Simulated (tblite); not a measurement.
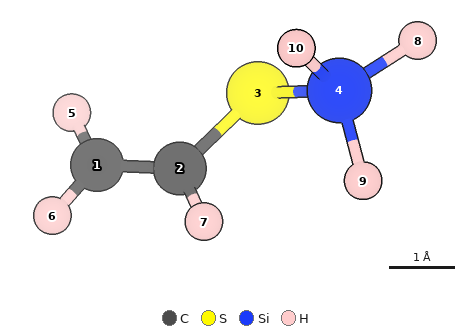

**Figure 1.** The structure as given in the input (ball-and-stick view, seen at a tilt; atoms are numbered from 1 in the order of the input).

Energy and gradient calculation, with input and output: C2H6SSi

System: C2H6SSi.
Method: GFN2-xTB, U-SCC (tblite 0.8.0).

The geometry comes from this level: PBE0-D4/def2-TZVP.

### Input file (calc.py)
```python
import json
import numpy as np
from tblite.interface import Calculator
from tblite.interface import symbols_to_numbers

symbols = list(map(str, np.loadtxt("geom.xyz", skiprows=2, usecols=0, dtype=str, ndmin=1)))
numbers = np.array(symbols_to_numbers(symbols))
positions = np.loadtxt("geom.xyz", skiprows=2, usecols=(1, 2, 3), ndmin=2) / 0.529177210903

calc = Calculator("GFN2-xTB", numbers, positions, charge=0, uhf=0)
calc.set("accuracy", 0.1)
calc.add("spin-polarization", 1.0)
sp = calc.singlepoint()

print(f"Total energy: {sp.get('energy'):.8f} Eh")
eps = np.atleast_2d(sp.get("orbital-energies")) * 27.211386
occ = np.atleast_2d(sp.get("orbital-occupations"))
filled = occ.sum(axis=0) if eps.shape[0] == 1 else occ[0]
homo = np.nonzero(filled > 0.5)[0].max()
print(f"HOMO {eps[0, homo]:.4f} eV")
if homo + 1 < eps.shape[1]:
    print(f"LUMO {eps[0, homo + 1]:.4f} eV, gap {eps[0, homo + 1] - eps[0, homo]:.4f} eV")
mu = sp.get("dipole") * 2.541746
print(f"Dipole moment: {np.linalg.norm(mu):.4f} D, components " + " ".join(f"{c:.4f}" for c in mu))
q = sp.get("charges")
g = sp.get("gradient")
print("atom     charge      dE/dx        dE/dy        dE/dz   (Eh/bohr)")
for i, s in enumerate(symbols):
    print(f"{s:<2}{i + 1:<3} {q[i]:9.4f} {g[i, 0]:12.7f} {g[i, 1]:12.7f} {g[i, 2]:12.7f}")
print(f"gradient norm {np.linalg.norm(g):.6f} Eh/bohr")
out = {k: np.asarray(sp.get(k)).tolist() for k in ("energy", "gradient", "charges", "dipole", "orbital-energies", "orbital-occupations")}
out.update(symbols=symbols, positions=(positions * 0.529177210903).tolist())
json.dump(out, open("results.json", "w"))
```

### File geom.xyz
```
10

C     -0.195600     2.194800     0.281400
C     -0.226300     0.880200     0.452200
S     -1.058900    -0.210600    -0.651600
Si     0.221300    -1.910500    -0.489400
H     -0.634600     2.671300    -0.587500
H      0.268100     2.831400     1.025600
H      0.218000     0.421700     1.331200
H     -0.480000    -3.012300    -1.191100
H      0.422800    -2.245200     0.945100
H      1.548200    -1.672000    -1.112800
```

Command:
```bash
python calc.py
```

### Log
```
------------------------------------------------------------
  cycle        total energy    energy error   density error
------------------------------------------------------------
      1     -12.16988326397  -1.2315824E+01   2.1779786E-01
      2     -12.29119190462  -1.2130864E-01   7.2650495E-02
      3     -12.29239855707  -1.2066525E-03   5.3411577E-02
      4     -12.29593776343  -3.5392064E-03   2.5333677E-02
      5     -12.30072529419  -4.7875308E-03   9.2807187E-03
      6     -12.30038059649   3.4469769E-04   9.1237367E-03
      7     -12.30083372530  -4.5312881E-04   1.2063438E-03
      8     -12.30083041873   3.3065624E-06   1.0169042E-03
      9     -12.30083404431  -3.6255773E-06   2.1334517E-04
     10     -12.30083430238  -2.5806571E-07   4.8023966E-05
     11     -12.30083429879   3.5892889E-09   2.7814076E-05
     12     -12.30083430351  -4.7181636E-09   8.1883713E-06
     13     -12.30083430354  -3.4440006E-11   5.6057804E-06
     14     -12.30083430357  -2.4387603E-11   2.1983518E-06
     15     -12.30083430358  -9.7060138E-12   7.3121798E-07
------------------------------------------------------------

 total:                                   0.022 sec
Total energy: -12.30083430 Eh
HOMO -10.0993 eV
LUMO -6.1976 eV, gap 3.9017 eV
Dipole moment: 2.1550 D, components 1.8384 -0.6234 0.9357
atom     charge      dE/dx        dE/dy        dE/dz   (Eh/bohr)
C 1     -0.0927    0.0003325    0.0017463   -0.0002575
C 2      0.0162   -0.0012502   -0.0082850   -0.0040754
S 3     -0.2921   -0.0004084   -0.0007440    0.0007859
Si4      0.4873   -0.0080136    0.0175525   -0.0001431
H 5      0.0559   -0.0017209    0.0024831   -0.0047753
H 6      0.0461    0.0014660    0.0017378    0.0043157
H 7      0.0302    0.0020114    0.0005943    0.0042154
H 8     -0.0873   -0.0032754   -0.0095509   -0.0046702
H 9     -0.0844    0.0022430   -0.0040969    0.0082138
H 10    -0.0792    0.0086157   -0.0014371   -0.0036092
gradient norm 0.029051 Eh/bohr
```

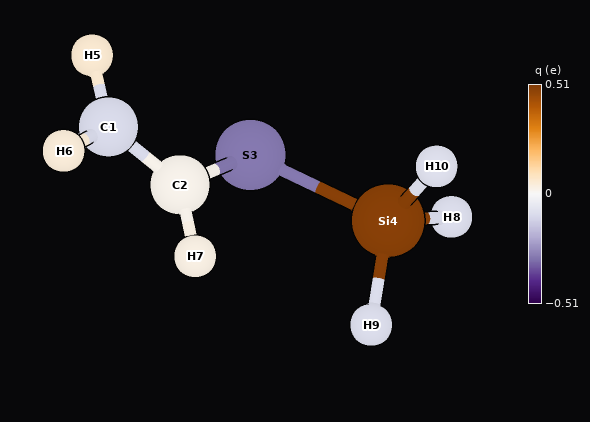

**Figure 2.** Mulliken charges, as the colour of each atom (ball-and-stick view, seen at a tilt; atoms are numbered from 1 in the order of the input). By element: C −0.09 to +0.02, S −0.29, Si +0.49 and H −0.09 to +0.06 e.

### Key numbers

| quantity | value |
| --- | --- |
| outcome | converged |
| total energy | −12.300834 hartree |
| basis functions | 32 |
| largest force | 0.992 eV/Å |
| HOMO | −10.10 eV |
| LUMO | −6.20 eV |
| dipole moment | 2.15 D |
| hardware | 1 thread of Intel Xeon @ 2.50GHz (Skylake/Cascade Lake), 189 GiB of memory available, shared host |
| peak memory | 0.067 GiB |

Timing: the tblite run behind this (10 atoms in its input) took 0.39 s of wall time on one thread of Intel Xeon at 2.5 GHz (Skylake/Cascade Lake). The machine was shared, so the time is rough.
